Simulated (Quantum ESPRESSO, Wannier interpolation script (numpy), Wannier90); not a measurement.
# Berry curvature and Hall response of 1T ScF2 monolayer, part 3 of 3

Aim: the intrinsic anomalous Hall and Nernst conductivities of 1T ScF2 monolayer, and how far they are converged.

Quantum ESPRESSO and Wannier90; PBE, plane waves, spinors with spin–orbit coupling; Wannier interpolation.

So far. Step 3 (Relaxation): Over 11 geometries the lattice constant goes from 3.191 to 3.225 Å and the thickness between the outer atoms from 2.34 to 2.29 Å; the total force ends at 0.19 eV/Å. Step 4 (SCF on spinors): The run ends ferromagnetic, in the typed pattern.

### 10. Sums over the zone

Level of this step: Wannier interpolation of PBE plane-wave DFT on spinors with spin-orbit coupling, PseudoDojo norm-conserving fully relativistic potentials; rigid bands, intrinsic parts; majority spin along the axis (Wannier interpolation script (numpy)).

Now the model is summed over the zone. Several meshes show the convergence; the finer ones use the symmetry of the state to skip equivalent points.

A script takes Wannier90's subspace and gauge as they are, with no iterations of its own, and reads the exact spin matrices. Pairs of states closer than 0.02 eV are damped in the spin and orbital sums (the key broadening serves the optics alone). Meshes are rounded to multiples of the Wannier mesh, and the results are averaged over the point group, which imposes its zeros and equalities. The cell holds 15.6 Å along the normal, vacuum included. Logs give S/cm of that cell; tables and results give the sheet's conductance, and components with a current or field along the normal have no meaning. The axis is that of the majority spin, which the programs print as a positive magnetization.

Contents of berry.in:

```
seed = w
model = wannier90
reduce_mesh = true
fermi_energy = 1.04916
temperature = 100
threads = 4
electrons = 17
moments = 0.000 0.000 0.525  -0.000 0.000 0.030  -0.000 0.000 0.030
meshes = 60 60 1  125 125 1  185 185 1
outer_window = -26.08 23.03
frozen_window = -26.08 3.3
broadening = 0.05
plane = -0.5 -0.5 -0.0  1 0 0  0 1 0
plane_points = 61
node_window = 0.2
node_mesh = 14
filled_bands = 17
```

Launch:

```console
python berry.py berry.in
```

Log:

```text
Wannier interpolation of Berry-phase quantities

 bands 94, functions 28, k-points 25 (5 5 1), neighbours 8
 states in the outer window: 84 to 93; frozen: 22 to 26
 subspace: Omega_I = 26.0307 A^2 [...]; least singular value of the projections 2.28e-12; [...]; share on the trial orbitals 0.9504
 total spread 32.5557 A^2
   n      centre (A)                     spread (A^2)
   1    0.0000    0.0000    7.8100     3.5515
   2    0.0000    0.0000    7.8099     3.7210
   3    0.0000    0.0000    7.8100     1.0688
   4    0.0000    0.0000    7.8100     1.0602
   5    0.0018    0.0069    7.8100     2.8897
   6   -0.0047   -0.0016    7.8101     3.2710
[...]
sums are averaged over 12 operations of the point group (6 with time reversal)
 Fermi level of the model for 17 electrons at 100 K: 1.0964 eV (+47 meV from the typed one)
 model ready after 1 s

 anomalous Hall conductivity at the Fermi level (S/cm)
   mesh            T = 0: yz          zx          xy    |  T: yz          zx          xy       seconds   points summed
   60   60    1          0.0         0.0         7.5  |         0.0         0.0         8.7       1.6      3600
  125  125    1          0.0         0.0         9.0  |         0.0         0.0        10.0       0.8      1625
  185  185    1          0.0         0.0         9.3  |         0.0         0.0         9.9       1.5      3325
 mesh 60 60 1: spin Hall z:xy x:yz y:zx      -3.2       0.2       0.2; orbital     214.2     -43.2    -298.7; Nernst   0.000   0.000  -0.059
 mesh 125 125 1: spin Hall z:xy x:yz y:zx      -4.6       0.3       0.4; orbital     220.9     -43.0    -299.5; Nernst   0.000   0.000  -0.032
 mesh 185 185 1: spin Hall z:xy x:yz y:zx      -4.6       0.3       0.4; orbital     221.2     -43.0    -299.7; Nernst   0.000   0.000  -0.031
 largest part removed by the averaging on the shifted mesh 60 60 1 (noise of model and mesh): ahc 0, shc 2, ohc 43

 at the Fermi level, T = 100 K: states below 17.000, density of states 1.224 /eV a cell
 anomalous Nernst conductivity yz zx xy (A/(m K)):     0.000     0.000    -0.031
 plasma energies xx yy zz (eV):    0.816    0.816    0.000
 spin moment of the model (muB):    0.000    0.000    0.937
 orbital moment about the atoms (muB):   0.0000   0.0000  -0.0118
 spin Hall conductivity ((hbar/e) S/cm); rows current, columns field
   x        -0.7        0.0        0.0
             0.0        0.7        0.3
             0.0       -0.4        0.0
   y         0.0        0.7       -0.3
             0.7        0.0        0.0
             0.4        0.0        0.0
   z         0.0       -4.6        0.0
             4.6        0.0        0.0
             0.0        0.0        0.0
 orbital (atom-centred) Hall conductivity ((hbar/e) S/cm); rows current, columns field
   x       113.9        0.0        0.0
             0.0     -113.9      -43.0
             0.0      299.7        0.0
   y         0.0     -113.9       43.0
          -113.9        0.0        0.0
          -299.7        0.0        0.0
   z         0.0      221.2        0.0
          -221.2        0.0        0.0
             0.0        0.0        0.0
[...]
curvature map on 61 x 61 points: largest |Omega| x y z (A^2)        0.1        0.1        6.1

 touching points of neighbouring bands within 0.2 eV: 0 found (0 s; the search isn't exhaustive)
    k (fractional)              lower band  E-EF (eV)  Chern number

 hybrid Wannier centres of the lowest 17 bands of the model
   normal  place   least direct gap (eV)   Chern number
   b3      0.0          0.002      not separated

 done after 8 s
```

Elapsed: 8.8 s, on 4 threads of Arm Neoverse V1, shared host; peak memory 0.19 GiB.

Counting electrons on the dense mesh moves the Fermi energy by +47 meV from the typed one; the mesh and smearing of the self-consistent run and the miss of the model all enter. All sums of the script use the moved value.

The model follows the run's bands within 1.5 eV of the Fermi energy to 23 meV r.m.s. and 158 meV at worst, inside the 50 and 400 meV that were set as limits.

On the meshes from coarse to fine the Hall conductance at 100 K reads 0.035, 0.040 and 0.040 e²/h. The value is small.

On the meshes from coarse to fine the spin Hall component z:xy at 100 K reads -0.013, -0.019 and -0.019 (hbar/e) e²/h. The value is small.

Table of hybrid Wannier centre by k along the second vector; 7 of 17 lines; values in fraction of the first vector:

```
k along the second vector      1      2      3      4      5      6      7
                      0.0  0.319  0.319  0.324  0.324  0.334  0.334  0.351
                      0.1  0.319  0.319  0.322  0.323  0.334  0.334   0.35
                      0.2  0.319  0.319  0.322  0.323  0.334  0.334  0.351
                      0.3  0.315   0.32  0.324  0.324  0.334  0.334  0.351
                      0.4  0.003  0.321  0.322  0.324  0.325  0.335  0.335
                      0.5  0.322  0.323  0.325  0.326  0.335  0.335  0.352
                      0.6  0.322  0.322  0.325  0.327  0.335  0.335  0.354
                      0.7  0.316  0.321  0.325  0.327  0.334  0.334  0.356
                      0.8  0.318  0.319  0.324  0.327  0.334  0.334  0.356
                      0.9  0.318  0.318  0.324  0.326  0.334  0.334  0.354
                      1.0  0.319  0.319  0.324  0.324  0.334  0.334  0.351
```

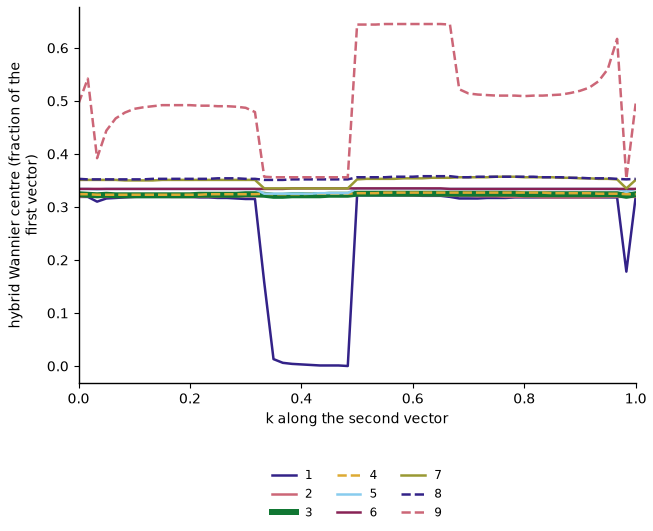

Hybrid Wannier centre, plotted against k along the second vector.

The lowest 17 bands of the model come within 2.4 meV of the next, too close against the model's miss for its index to be trusted.

T = 100 K, mesh [185, 185, 1]. Anomalous Hall conductivity, xy against shift of the Fermi energy, zero at the neutral filling:

```
shift of the Fermi energy (eV)  anomalous Hall conductivity, xy (e²/h)
                          -0.8                                       0
                          -0.6                                -0.00300
                          -0.4                                  -0.007
                          -0.2                                    0.01
                           0.0                                  0.0400
                           0.2                                  -0.187
                           0.4                                  -0.068
                           0.6                                   0.466
                           0.8                                   0.457
                           1.0                                  -0.307
                           1.2                                   0.826
                           1.4                                 0.00900
```

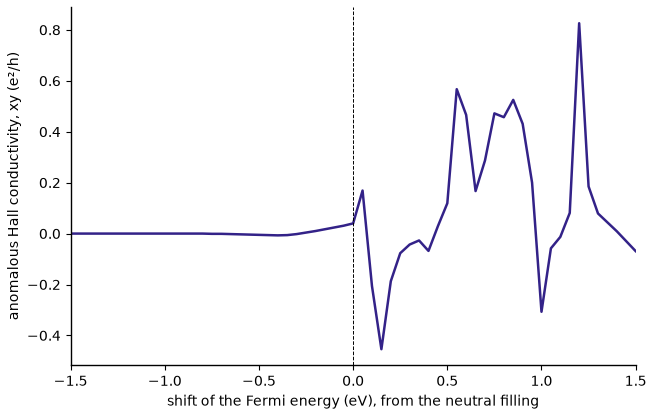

Anomalous Hall conductivity, xy, plotted against shift of the Fermi energy.

T = 100 K, mesh [185, 185, 1]. Spin Hall conductivity, z:xy against shift of the Fermi energy, zero at the neutral filling:

```
shift of the Fermi energy (eV)  spin Hall conductivity, z:xy ((hbar/e) e²/h)
                          -1.4                                         0.002
                          -1.2                                         0.002
                          -1.0                                         0.002
                          -0.8                                         0.002
                          -0.6                                         0.003
                          -0.4                                         0.006
                          -0.2                                        -0.001
                           0.0                                       -0.0190
                           0.2                                         0.087
                           0.4                                         0.025
                           0.6                                       -0.0690
                           0.8                                         0.128
                           1.0                                          0.07
                           1.2                                         0.104
                           1.4                                        0.0150
```

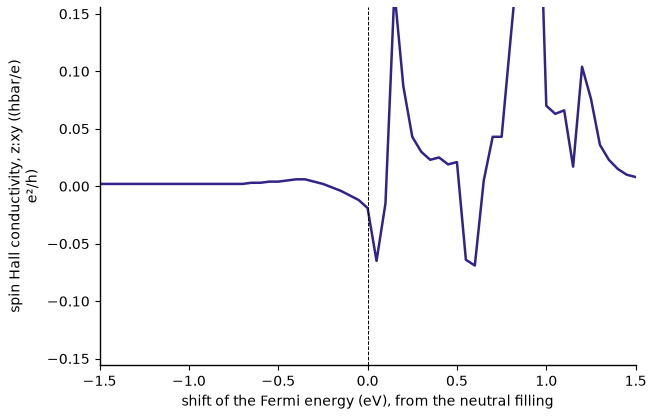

Spin Hall conductivity, z:xy against shift of the Fermi energy.

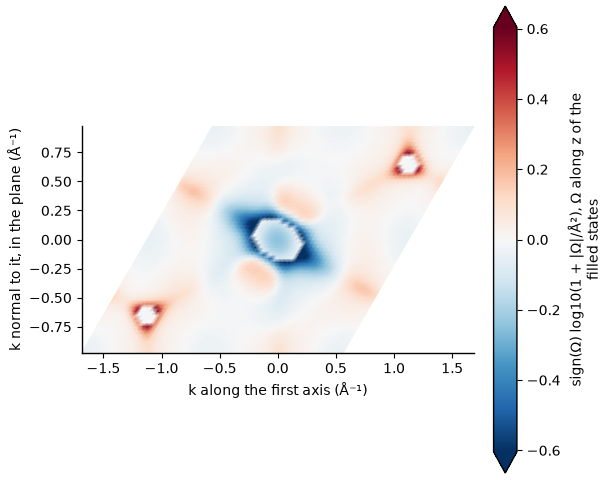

Sign(Ω) log10(1 + |Ω|/Å²), Ω along z of the filled states over k along [1.0, 0.0, 0.0] and k along [0.0, 1.0, 0.0].

### 11. Summary of results

```yaml
state: ferromagnetic
anomalous_hall_conductivity_at_100_k_sigma_xy: 0.04 e²/h
anomalous_nernst_conductivity_at_100_k: -0.049 nA/K, in doubt
spin_hall_conductivity_z_xy_spin_current_field_at_100_k: -0.019 (hbar/e) e²/h
wannier_functions: 28, miss along the path 23 meV r.m.s. near the Fermi energy
```

What this shows: At 100 K the intrinsic Hall conductivity of the sheet is 0.04 e²/h (in doubt, see below). The spin Hall conductivity z:xy is -0.019 (hbar/e) e²/h. In doubt: the Hall value (a trial orbital is missing at some k-point), the Nernst value (not checked against a second model; a trial orbital is missing at some k-point) and the spin Hall value (a trial orbital is missing at some k-point). A shift of the Fermi energy by ±0.1 eV moves the largest component between -0.206 and 0.169 e²/h, so doping, disorder or another functional can change it much. The curvature on the map reaches about 6.1 Å². In the results only the spin Hall component with the spin along the moments is given; where spin–orbit splittings are small, it also hangs on the damping of close pairs (0.02 eV here). Only the intrinsic part is computed; wherever there are carriers, scattering adds side-jump and skew parts of either sign. The typed magnetic state was kept; it was not shown to be the lowest, and a real sample may order otherwise. Without a Hubbard U, semilocal functionals describe the d shells of such compounds poorly.

[Logs and program files are shortened in this print: banners, set-up blocks, solver, clock and traceback lines can be left out without a mark of their own.]

[Logs are printed without paths, hosts, clocks, repeated set-up lines and the standing remarks that a program may print on its own settings, such as how far it seeks lower states.]

[Hosts, paths, dates, database ids (printed as entryN), source tags and the programs' standing remarks are cut or masked in the printed files.]

[Where a cell is said to come from a database of computed structures, the database is the Materials Project.]

[Lattice constants of own cells that a recipe calls measured were typed without a cited source.]

[This study's Quantum ESPRESSO runs used version 7.5.]
